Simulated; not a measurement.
# F-CC-F chair monolayer in a perpendicular field

What dipole does a perpendicular field induce in the F-CC-F chair monolayer, and does the gap follow? A positive field points along +c.

Calculated with an electronic-structure code; plane-wave DFT, PBE-D3(BJ), built-in PAW.

### Step 1. The structure

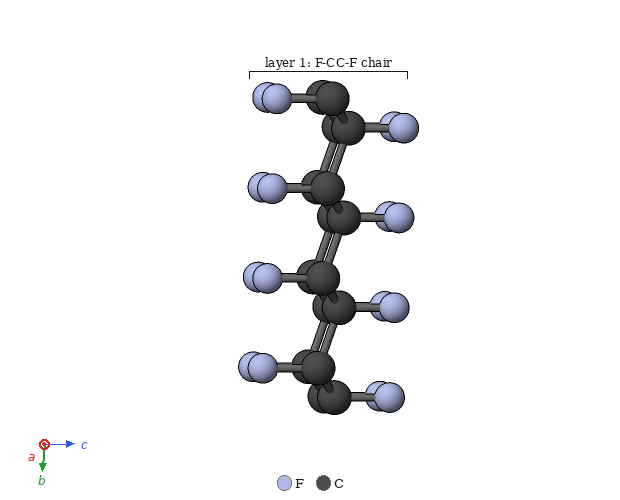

The cell as given, from the side, with the c axis across the page (fluorine light blue, carbon dark grey). 2×4×1 cells are drawn.

The cell holds 4 atoms: 2 F and 2 C. Its edges and angles: a = 2.508 Å, b = 2.508 Å, c = 37.367 Å, α = 90.0°, β = 90.0°, γ = 120.0°. Vacuum lies along c.

### Step 2. Relaxing the slab

The starting cell is a guess, so the in-plane lattice and the atoms are relaxed first, with the slab cut off from its images along the normal.

input.yaml

```yaml
crystal:
  lattice:
    - [2.508, 0.0, 0.0]
    - [-1.254, 2.1719917127, 0.0]
    - [0.0, 0.0, 37.3666666664]
  atoms:
    - { symbol: F, position: [0.6666666667, 0.3333333333, 0.4576271186] }
    - { symbol: C, position: [0.6666666667, 0.3333333333, 0.493220339] }
    - { symbol: C, position: [0.3333333333, 0.6666666667, 0.506779661] }
    - { symbol: F, position: [0.3333333333, 0.6666666667, 0.5423728814] }
  periodic: [true, true, false]
kpoints:
  mp_grid: { grid: [18, 18, 1] }
hamiltonian:
  xc: pbe
  dispersion: d3bj
scf:
  occupations: { method: fermi_dirac, width: 0.05 }
  convergence: { dr2_threshold: 1.0e-09 }
relax:
  f_tol: 0.004
  max_steps: 90
  cell: {}
output:
  write_potential: true
  write_density: true
  volumetric_format: npy
```

On the command line:

```bash
dft run input.yaml --threads 2 --pin off --max-ram 3072MiB --backend cpu --events-out ev --progress --plain --runs-dir out
```

Numbers of over 12 decimals in the logs are rounded to 6 here.

The log of the run:

```text
Warning: relax.cell: scf.convergence.dr2_threshold = 1e-9 eV is looser than the 2.30732254333e-10 eV advised for a relaxation that steers and ends on the stress (1e-10 eV for each atom of the cell: 4, times the square of relax.cell.stress_2d_tol = 0.05 N/m over 13.2 Å (the atoms' height at the walk's start and 5 Å past either face), 3.797e-2 GPa, over a crystal's default 0.05). What an SCF threshold leaves in a stress goes as its square root, and in the free energy as the threshold itself, and one threshold admits the most on a small cell: [figures from the program's tests cut] Set scf.convergence.dr2_threshold to 2.30732254333e-10 eV or tighter. [rest of the remark cut]
Engine: dft, aarch64-unknown-linux-gnu
Pseudopotentials: kind: paw
Pseudopotential: F, paw, valence charge 7, recommended cutoff 420 eV (normal), F.paw
Pseudopotential: C, paw, valence charge 4, recommended cutoff 420 eV (normal), C.paw
Functional definition: PBE
  parameter kappa = 0.804
  parameter beta = 0.066725
  exchange = pbe_x(kappa = kappa, mu = beta*pi^2/3)
  correlation = pbe_c(beta = beta)
Crystal: 4 atoms, lattice volume = 203.550 Å³
Basis set: ecut = 420 eV, 3983 PW (Γ), exchange–correlation on 36×36×500 points (8 copies of the dense FFT grid, shifted against one another)
Bands: 15, of which v1, the nominal top of the filled ones, is band 11 counted from 1 (10 counted from 0)
Symmetry: 12 space group operations
Space group: P-3m1 (ITA 164), of the structure as read, at distance tolerance 5.9e-5 Å
k-points: 37 of 324
Non-local potential: F, projectors of the file, l = 0: 2, l = 1: 2, l = 2: 1
Non-local potential: C, projectors of the file, l = 0: 2, l = 1: 2, l = 2: 1
PAW form: soft (Blöchl's): semilocal exchange-correlation on the pseudo side does not see the compensation charge
PAW one-centre angular grid: F, 110 points (default); XC on 64 Gauss nodes
PAW one-centre angular grid: C, 110 points (default); XC on 64 Gauss nodes
Initial density: superposition of atomic densities (neutral atoms: chi_scale 0, normalization atom), corrected by the library's trained network
Initial wavefunctions: pseudopotential atomic-orbital guess
Functional: x = pbe(κ = 0.804, μ = 0.219515), c = pbe(β = 0.066725)
SCF iter   1: F=—  HF=-2116.414217 eV  |F-HF|=—  |Δ(HF+E_count)|=         —  Δρ=3.70e-3  dr2=1.25e-2  ethr=1.77e-3  ⟨swp⟩=11.9  Hψ=5182  notcnv=0
preconditioner: auto → Resta (q_TF=auto, 1.883 Å⁻¹)  ε∞=1.4  [insulator: Δε(μ)=3.285 eV  Ē_g=19.249 eV  σ=0.050 eV  W_gap=1.00  n_scr=22 (ndim 8)  ℏωp=12.2 eV  f_vac=0.836  D(μ)=0.00/eV (n_scr^D=0)  ε∞_Penn≈1.4  vacuum switching on, ρ_ref=2.7e-2 e/Å³]
SCF iter   2: F=—  HF=-2116.412867 eV  |F-HF|=—  |Δ(HF+E_count)|=   1.35e-3  Δρ=1.84e-3  dr2=2.83e-3  ethr=5.68e-5  ⟨swp⟩=4.3  Hψ=1755  notcnv=0  defer=3
SCF iter   3: F=—  HF=-2116.413125 eV  |F-HF|=—  |Δ(HF+E_count)|=   2.58e-4  Δρ=7.13e-4  dr2=5.68e-4  ethr=1.29e-5  ⟨swp⟩=3.2  Hψ=1203  notcnv=0
SCF iter   4: F=—  HF=-2116.413626 eV  |F-HF|=—  |Δ(HF+E_count)|=   5.01e-4  Δρ=6.63e-5  dr2=4.38e-6  ethr=2.58e-6  ⟨swp⟩=5.2  Hψ=1537  notcnv=0
SCF iter   5: F=—  HF=-2116.413588 eV  |F-HF|=—  |Δ(HF+E_count)|=   3.81e-5  Δρ=1.87e-5  dr2=4.29e-7  ethr=1.99e-8  ⟨swp⟩=3.7  Hψ=1731  notcnv=0
SCF iter   6: F=—  HF=-2116.413520 eV  |F-HF|=—  |Δ(HF+E_count)|=   6.79e-5  Δρ=4.76e-6  dr2=2.12e-8  ethr=1.95e-9  ⟨swp⟩=2.7  Hψ=1103  notcnv=0
SCF iter   7: F=-2116.413520 eV  HF=-2116.413520 eV  |F-HF|=2.54e-10  |Δ(HF+E_count)|=   6.98e-8  Δρ=3.99e-7  dr2=1.54e-10  ethr=4.55e-12  ⟨swp⟩=10.3  Hψ=5162  notcnv=0
SCF 1 converged in 7 iterations: F = -2116.413520 eV  dr2 = 1.54e-10
  greatest PAW one-centre occupation: 0.935 electrons in one spin orbital (limit 2), on the F atom at site 3 (counted from 0), in its partial waves of l = 0
relax step   1: F+E_penalty+E_count = -2116.41352003 eV  Δ(F+E_penalty+E_count) = +0.000e0 eV  max|allowed force component| = 1.756e0 eV/Å  Δτ_max = 0.0000 Å  P = +11.178 N/m  Ω = 203.550 Å³  fix = [c, alpha, beta]  reactions: c +0.000 N/m  (7 SCF iters, accepted)
Crystal: 4 atoms, lattice volume = 211.927 Å³
Basis set: ecut = 420 eV, 4247 PW (Γ), exchange–correlation on 36×36×500 points (8 copies of the dense FFT grid, shifted against one another)
Initial density: handed on by an earlier stage of this run
Initial wavefunctions: those handed on with the density
iter 1 solved again at ethr=1.66e-4 eV; its pass at ethr=3.10e-3 eV (dr2=3.66e-2 eV) is discarded
SCF iter   1: F=—  HF=-2116.567640 eV  |F-HF|=—  |Δ(HF+E_count)|=         —  Δρ=5.06e-3  dr2=3.70e-2  ethr=1.66e-4  ⟨swp⟩=3.0  Hψ=4683  notcnv=0  defer=3
preconditioner: auto → Resta (q_TF=auto, 1.870 Å⁻¹)  ε∞=1.4  [insulator: Δε(μ)=3.182 eV  Ē_g=18.772 eV  σ=0.050 eV  W_gap=1.00  n_scr=22 (ndim 8)  ℏωp=12.0 eV  f_vac=0.839  D(μ)=0.00/eV (n_scr^D=0)  ε∞_Penn≈1.4  vacuum switching on, ρ_ref=2.6e-2 e/Å³]
SCF iter   2: F=—  HF=-2116.557206 eV  |F-HF|=—  |Δ(HF+E_count)|=   1.04e-2  Δρ=2.16e-3  dr2=3.75e-3  ethr=1.66e-4  ⟨swp⟩=4.2  Hψ=1250  notcnv=0  defer=3
SCF iter   3: F=—  HF=-2116.557196 eV  |F-HF|=—  |Δ(HF+E_count)|=   9.24e-6  Δρ=9.45e-4  dr2=8.40e-4  ethr=1.70e-5  ⟨swp⟩=2.9  Hψ=1334  notcnv=0
SCF iter   4: F=—  HF=-2116.557098 eV  |F-HF|=—  |Δ(HF+E_count)|=   9.89e-5  Δρ=2.90e-4  dr2=6.76e-5  ethr=3.82e-6  ⟨swp⟩=3.2  Hψ=1189  notcnv=0
SCF iter   5: F=—  HF=-2116.557145 eV  |F-HF|=—  |Δ(HF+E_count)|=   4.73e-5  Δρ=6.14e-5  dr2=2.25e-6  ethr=3.07e-7  ⟨swp⟩=3.1  Hψ=1237  notcnv=0
SCF iter   6: F=—  HF=-2116.557086 eV  |F-HF|=—  |Δ(HF+E_count)|=   5.88e-5  Δρ=7.20e-6  dr2=6.69e-8  ethr=1.02e-8  ⟨swp⟩=3.1  Hψ=1241  notcnv=0
SCF iter   7: F=-2116.557086 eV  HF=-2116.557086 eV  |F-HF|=1.53e-10  |Δ(HF+E_count)|=   4.52e-8  Δρ=7.20e-7  dr2=6.93e-10  ethr=4.55e-12  ⟨swp⟩=10.4  Hψ=5239  notcnv=0
SCF 2 converged in 7 iterations: F = -2116.557086 eV  dr2 = 6.93e-10
  greatest PAW one-centre occupation: 0.934 electrons in one spin orbital (limit 2), on the F atom at site 3 (counted from 0), in its partial waves of l = 0
relax step   2: F+E_penalty+E_count = -2116.55708612 eV  Δ(F+E_penalty+E_count) = -1.436e-1 eV  max|allowed force component| = 8.167e-1 eV/Å  Δτ_max = 0.0160 Å  P = +3.895 N/m  Ω = 211.927 Å³  energy of the carried Pulay correction = -1.066e-2 eV  fix = [c, alpha, beta]  reactions: c +0.000 N/m  (7 SCF iters, accepted)
Crystal: 4 atoms, lattice volume = 216.272 Å³
Basis set: ecut = 420 eV, 4343 PW (Γ), exchange–correlation on 36×36×500 points (8 copies of the dense FFT grid, shifted against one another)
iter 1 solved again at ethr=7.82e-5 eV; its pass at ethr=3.10e-3 eV (dr2=1.72e-2 eV) is discarded
[...]
relax step   4: F+E_penalty+E_count = -2116.58190597 eV  Δ(F+E_penalty+E_count) = +6.113e-4 eV  max|allowed force component| = 2.851e-2 eV/Å  Δτ_max = 0.0027 Å  P = -0.142 N/m  Ω = 217.129 Å³  energy of the carried Pulay correction = -1.706e-2 eV  fix = [c, alpha, beta]  reactions: c -0.000 N/m  (7 SCF iters, accepted)
[...]
relax step   5: F+E_penalty+E_count = -2116.58231315 eV  Δ(F+E_penalty+E_count) = -4.072e-4 eV  max|allowed force component| = 2.495e-2 eV/Å  Δτ_max = 0.0012 Å  P = +0.057 N/m  Ω = 216.839 Å³  energy of the carried Pulay correction = -1.671e-2 eV  fix = [c, alpha, beta]  reactions: c +0.000 N/m  (5 SCF iters, accepted)
[...]
relax step   6: F+E_penalty+E_count = -2116.58223425 eV  Δ(F+E_penalty+E_count) = +7.890e-5 eV  max|allowed force component| = 2.930e-4 eV/Å  Δτ_max = 0.0003 Å  P = +0.001 N/m  Ω = 216.915 Å³  energy of the carried Pulay correction = -1.680e-2 eV  fix = [c, alpha, beta]  reactions: c +0.000 N/m  (5 SCF iters, accepted)
[...]
relax step   7: F+E_penalty+E_count = -2116.60893893 eV  Δ(F+E_penalty+E_count) = -2.670e-2 eV  max|allowed force component| = 6.352e-3 eV/Å  Δτ_max = 0.0000 Å  P = +0.959 N/m  Ω = 216.915 Å³  fix = [c, alpha, beta]  reactions: c +0.000 N/m  stress off target by 9.59e-1 N/m on what of the cell is left free  SCF on the basis re-selected at this cell (its energy is not comparable with the rows above)  (6 SCF iters)
[...]
relax step   8: F+E_penalty+E_count = -2116.60846472 eV  Δ(F+E_penalty+E_count) = +4.742e-4 eV  max|allowed force component| = 9.129e-4 eV/Å  Δτ_max = 0.0001 Å  P = +0.108 N/m  Ω = 218.250 Å³  energy of the carried Pulay correction = -1.658e-3 eV  fix = [c, alpha, beta]  reactions: c +0.000 N/m  (6 SCF iters, accepted)
[...]
relax step   9: F+E_penalty+E_count = -2116.60824959 eV  Δ(F+E_penalty+E_count) = +2.151e-4 eV  max|allowed force component| = 9.280e-4 eV/Å  Δτ_max = 0.0001 Å  P = -0.004 N/m  Ω = 218.430 Å³  energy of the carried Pulay correction = -1.889e-3 eV  fix = [c, alpha, beta]  reactions: c -0.000 N/m  (5 SCF iters, accepted)
iter 1 solved again at ethr=1.97e-7 eV; its pass at ethr=3.10e-3 eV (dr2=4.34e-5 eV) is discarded
SCF iter   1: F=—  HF=-2116.609868 eV  |F-HF|=—  |Δ(HF+E_count)|=         —  Δρ=4.46e-5  dr2=5.44e-7  ethr=1.97e-7  ⟨swp⟩=5.4  Hψ=7344  notcnv=0
preconditioner: auto → Resta (q_TF=auto, 1.861 Å⁻¹)  ε∞=1.4  [insulator: Δε(μ)=3.204 eV  Ē_g=18.343 eV  σ=0.050 eV  W_gap=1.00  n_scr=22 (ndim 8)  ℏωp=11.8 eV  f_vac=0.838  D(μ)=0.00/eV (n_scr^D=0)  ε∞_Penn≈1.4  vacuum switching on, ρ_ref=2.4e-2 e/Å³]
SCF iter   2: F=—  HF=-2116.610077 eV  |F-HF|=—  |Δ(HF+E_count)|=   2.09e-4  Δρ=1.98e-5  dr2=1.40e-7  ethr=2.47e-9  ⟨swp⟩=3.2  Hψ=1273  notcnv=0
SCF iter   3: F=—  HF=-2116.610138 eV  |F-HF|=—  |Δ(HF+E_count)|=   6.10e-5  Δρ=8.35e-6  dr2=4.47e-8  ethr=6.36e-10  ⟨swp⟩=3.4  Hψ=1265  notcnv=0
SCF iter   4: F=—  HF=-2116.610153 eV  |F-HF|=—  |Δ(HF+E_count)|=   1.54e-5  Δρ=1.33e-6  dr2=1.09e-9  ethr=2.03e-10  ⟨swp⟩=3.2  Hψ=1208  notcnv=0
iter 5 met the thresholds in force, and the SCF goes on: an eigenvalue changes by 2.68 meV, over its tolerance of 1.00 meV (output.eigenvalues, Limitations)
SCF iter   5: F=-2116.610155 eV  HF=-2116.610155 eV  |F-HF|=3.87e-8  |Δ(HF+E_count)|=   1.41e-6  Δρ=1.53e-7  dr2=1.03e-11  ethr=4.55e-12  ⟨swp⟩=19.2  Hψ=5291  notcnv=0
SCF iter   6: F=-2116.610155 eV  HF=-2116.610155 eV  |F-HF|=1.01e-10  |Δ(HF+E_count)|=   3.86e-8  Δρ=2.57e-8  dr2=3.05e-13  ethr=1.00e-12  ⟨swp⟩=8.1  Hψ=3471  notcnv=0
SCF 10 converged in 6 iterations: F = -2116.610155 eV  dr2 = 3.05e-13
relax step  10: F+E_penalty+E_count = -2116.61015490 eV  Δ(F+E_penalty+E_count) = -1.905e-3 eV  max|allowed force component| = 1.373e-3 eV/Å  Δτ_max = 0.0000 Å  P = +0.023 N/m  Ω = 218.430 Å³  fix = [c, alpha, beta]  reactions: c +0.000 N/m  stress off target by 2.32e-2 N/m on what of the cell is left free  SCF on the basis re-selected at this cell (its energy is not comparable with the rows above)  (6 SCF iters)
basis re-selected at this cell: Δ(F+E_penalty+E_count) = -1.905e-3 eV, ΔP = +0.027 N/m vs the last step (what re-selecting the basis moved, of the pressure what is left beyond the Pulay correction that the steps carried, after the strain that the cell walked since its last selection, with what the two solves' SCF thresholds leave and, on support functions, any second-order correction that the steps lacked; it is no m [...]
WARN: The output density's exchange-correlation potential varies sharply where the density is thin. Do not read a vacuum level from v_tot or v_xc, or from such a field of the output density. On a cell that repeats whose density bears no net charge and no dipole along the vacuum's axis use v_es (v_loc + v_h of the components); under efield.dipole_correction with no amplitude use v_es + v_field, which holds any externa [...]
SCF converged after 6 iterations
an eigenvalue changed by more than its tolerance at an iteration that met the thresholds in force, so the SCF went on 1 time: the last check found none over its tolerance
Free energy (F): -2116.610155 eV
Harris-Foulkes:  -2116.610155 eV  (|F-HF|=1.01e-10)
Internal energy: -2116.610155 eV  (E = F + TS)
E sigma→0 (E₀):  -2116.610155 eV
Fermi energy:    -6.065523 eV
--- Per-component energies (eV) ---
  E_band       = -382.202071
  E_kinetic    = 591.489070
  E_local      = -59562.117065  (includes V_loc(G=0)·N_el)
  E_nonlocal   = 199.519363
  E_hartree    = 29427.539310
  E_xc         = -254.074562
  E_vxc        = -321.672809  (∫ρ·V_xc dr)
  E_paw        = -598.728885  (= ΣΔE_a)
  E_vpaw       = -144.503380  (= ΣTr[D̂ρ^β])
  E_aug_tail   = 0.004120  (compensation charges beyond the density's cutoff)
  E_ewald      = 28080.054974
  E_disp       = -0.296480  (pairwise vdW)
  E_smearing   = -0.000000  (= −TS)
  E_closure    = -0.000000  (closes the sum)
  Σ components = -2116.610155   (vs F -2116.610155, Δ=0.00e0)
--- Forces (eV/Å), atoms counted from 1 ---
  atom   1  F      0.00000000    -0.00000000    -0.00046266
  atom   2  C     -0.00000000     0.00000000    -0.00137257
  atom   3  C      0.00000000    -0.00000000     0.00137257
  atom   4  F      0.00000000     0.00000000     0.00046266
  max |Σ_I F_I| component: 4.16e-17 eV/Å
--- 2D stress c σ (N/m, compression-positive) ---
        0.023158      -0.000000      -0.000000
        0.000000       0.023158      -0.000000
       -0.000000      -0.000000       0.000000
  P = ½ c Tr σ = 0.0232 N/m
--- Band table (eV; the first three rows and the last of 37) ---
  k-point 0: bands = [... 7 lower, -10.7984, -10.7984, -7.6941, -7.6941, -4.4907, -0.2932, -0.2912, -0.2912]
  k-point 1: bands = [... 7 lower, -10.8534, -10.8096, -7.9142, -7.7716, -4.3122, -0.2995, -0.1693, -0.0818]
  k-point 2: bands = [... 7 lower, -11.0119, -10.8442, -8.4536, -7.9705, -3.8979, -0.2454 (-0.2453°), 0.0873, 0.2486]
  k-point 36: bands = [... 7 lower, -12.7347, -11.3634, -11.3634, -10.6951, 1.2578, 1.2578, 3.2844, 4.8211]
  ° read free of the cell's end (the report's vacuum.weakly_bound_levels)
--- Relaxed structure (8 steps of the walk, 8 accepted, 2 SCFs on fresh bases) ---
  F+E_penalty+E_count = -2116.61015490 eV   max|allowed force component| = 1.373e-3 eV/Å   (the final SCF, on the basis selected at the relaxed cell)
  cell:  # Å, volume = 218.4303 Å³
    - [2.598059, 0.0, 0]
    - [-1.299029, 2.249985, 0]
    - [0, 0, 37.3666666664]
  atoms:
    - { symbol: F, position: [0.666667, 0.333333, 0.456711] }
    - { symbol: C, position: [0.666667, 0.333333, 0.493414] }
    - { symbol: C, position: [0.333333, 0.666667, 0.506586] }
    - { symbol: F, position: [0.333333, 0.666667, 0.543289] }
```

Run time: 58 s. Hardware: 2 threads of Arm Neoverse N1, shared host; peak memory 0.49 GiB; 1.9 min of CPU time.

Step by step:

```csv
step,energy less that of the first step (eV),largest force component (eV/Å),volume (Å³)
1,0.0000,1.7563,203.55
2,-0.1436,0.8167,211.93
3,-0.1690,0.1275,216.27
4,-0.1684,0.0285,217.13
5,-0.1688,0.0250,216.84
6,-0.1687,0.0003,216.91
7*,-0.1954,0.0064,216.91
8,-0.1949,0.0009,218.25
9,-0.1947,0.0009,218.43
10*,-0.1966,0.0014,218.43
```

Relaxation steps marked * repeat the geometry before them on a plane-wave basis chosen anew for their cell, so energy and pressure can jump there.

The run keeps the 12 symmetry operations that it works with, so distortions that break them were not tested.

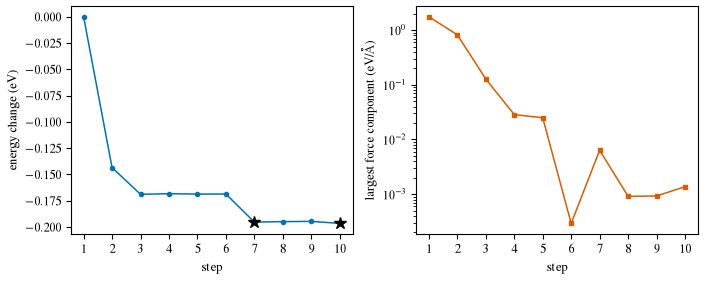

Energy and largest force along the relaxation. Stars mark steps on a basis chosen anew.

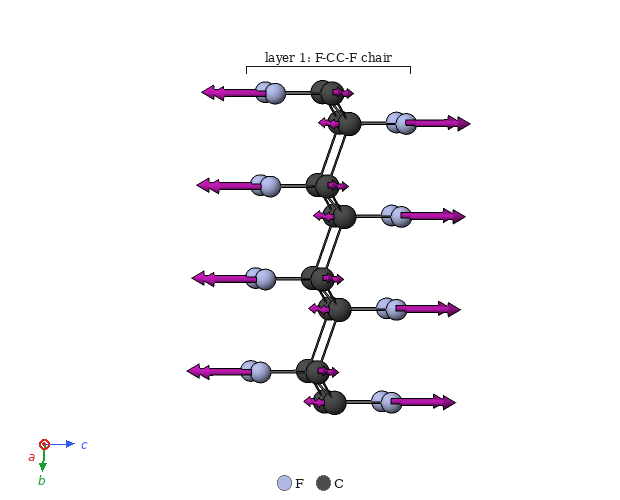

Displacements in the relaxation, exaggerated, measured against the changing cell; the longest in the cell stands for 0.03 Å. 2×4×1 cells are drawn.

```csv
cell as run,before,after,change
a (Å),2.508,2.598,+3.6 %
b (Å),2.508,2.598,+3.6 %
```

The atoms that moved most (Å, along periodic axes as changes of fractional coordinates times the final cell, across vacuum about the mean position):

```csv
atom,dx,dy,dz,length
F4,0.000,0.000,0.034,0.034
F1,0.000,0.000,-0.034,0.034
C3,0.000,0.000,-0.007,0.007
C2,0.000,0.000,0.007,0.007
```

The relaxed structure:

```xyz
4
Lattice="2.5981 0.0000 0.0000 -1.2990 2.2500 0.0000 0.0000 0.0000 37.3667" Properties=species:S:1:pos:R:3
F     1.2990    0.7500   17.0658
C     1.2990    0.7500   18.4372
C     0.0000    1.5000   18.9294
F     0.0000    1.5000   20.3009
```

Numbers from this step:

* gap on the k-mesh: 3.203 eV

The lattice constant a goes from 2.508 to 2.598 Å.

[end of part 1 of 2]

[Logs are printed without paths, hosts, clocks, repeated set-up lines and the standing remarks that a program may print on its own settings, such as how far it seeks lower states.]

[Hosts, paths, dates, database ids (printed as entryN), source tags and the programs' standing remarks are cut or masked in the printed files.]

[Maps of the electrostatic potential energy from the program leave out the sawtooth potential of an applied field or a dipole correction, so their vacuum need not be flat; planar profiles and work functions include it.]
